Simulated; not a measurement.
**GeP₂H+ (triplet): trial inputs and their diagnosis**

2 inputs are run for GeP₂H+ (triplet) as typed; the log has to tell whether the result can be used and what must change.

Computed with an electronic-structure code, Gaussian basis. Level: the settings change from run to run.

32 further runs of the same task are left out: 5 for a known fault of the program, 11 that didn't finish, 16 set aside as unsound or not needed.

## 1. The geometry

The geometry is a PBE0/def2-TZVP stationary point (not a proven minimum) of the parent state, kept for this charge and spin. No spin-orbit coupling is included. The filled d shell of Ge may be among the frozen orbitals whatever the setting's name suggests; the logs give the count.

4 atoms, charge 1, spin multiplicity 3.

Atoms are counted from 1 here; the program's logs count them from 0.

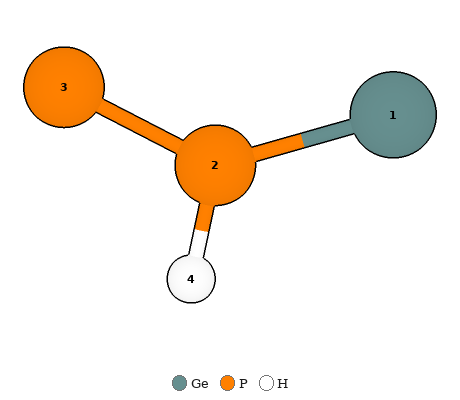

The geometry (germanium teal, phosphorus orange, hydrogen white); atoms are numbered from 1 in the order of the file.

## 2. Attempt 1

Input file in.yaml:

```yaml
crystal:
  periodic: [false, false, false]
  atoms:
    - {symbol: Ge, position_ang: [0.000000, -0.119118, 1.424328]}
    - {symbol: P, position_ang: [0.000000, 0.557898, -0.721905]}
    - {symbol: P, position_ang: [0.000000, -0.342056, -2.586585]}
    - {symbol: H, position_ang: [0.000000, 1.951740, -0.979040]}
basis:
  gaussian: {orbitals: cc-pVDZ}
total_charge: 1
correlation: {active_space: {window: {electrons: 4, orbitals: 4}}}
magnetization: {spin_polarized: true, initial_magnetization: 2}
```

Started as:

```bash
$ dft run in.yaml --threads 1 --pin off --events-out ev --progress --plain --max-ram 2393MiB
```

The program printed:

```text
Error: invalid value for `correlation.active_space`: it starts from restricted Hartree–Fock orbitals; set hamiltonian.xc: hf without magnetization.spin_polarized
```

Wall time 0.03 s (1 thread of Arm Neoverse V2, shared host).

**Diagnosis.** The run was refused. An active space is asked on unrestricted orbitals. Cure: drop spin_polarized: true.

## 3. Attempt 2

Input file in.yaml:

```yaml
crystal:
  periodic: [false, false, false]
  atoms:
    - {symbol: Ge, position_ang: [0.000000, -0.119118, 1.424328]}
    - {symbol: P, position_ang: [0.000000, 0.557898, -0.721905]}
    - {symbol: P, position_ang: [0.000000, -0.342056, -2.586585]}
    - {symbol: H, position_ang: [0.000000, 1.951740, -0.979040]}
basis:
  gaussian: {orbitals: STO-3G}
total_charge: 1
magnetization: {spin_polarized: true, initial_magnetization: 3}
correlation: {method: bccd_t, electrons: valence}
scf: {lower_state_search: light}
output: {forces: true}
```

Same command.

The program printed:

```text
Error: a molecule whose nuclei and cores have a total charge of 63 cannot have a net charge of 1 together with 3 unpaired electrons
```

It took 0.03 s on 1 thread of Arm Neoverse V2, shared host.

**Diagnosis.** The run was refused. The number of unpaired electrons doesn't fit the electron count. To mend it, make charge and initial_magnetization agree.

## 4. How the runs ended

| attempt | level | ended | cause | time |
| --- | --- | --- | --- | --- |
| 1 | CASSCF(4,4)/cc-pVDZ | refused | an active space is asked on unrestricted orbitals | 0.03 s |
| 2 | BCCD(T) on UHF/STO-3G | refused | the number of unpaired electrons doesn't fit the electron count | 0.03 s |

2 refused.
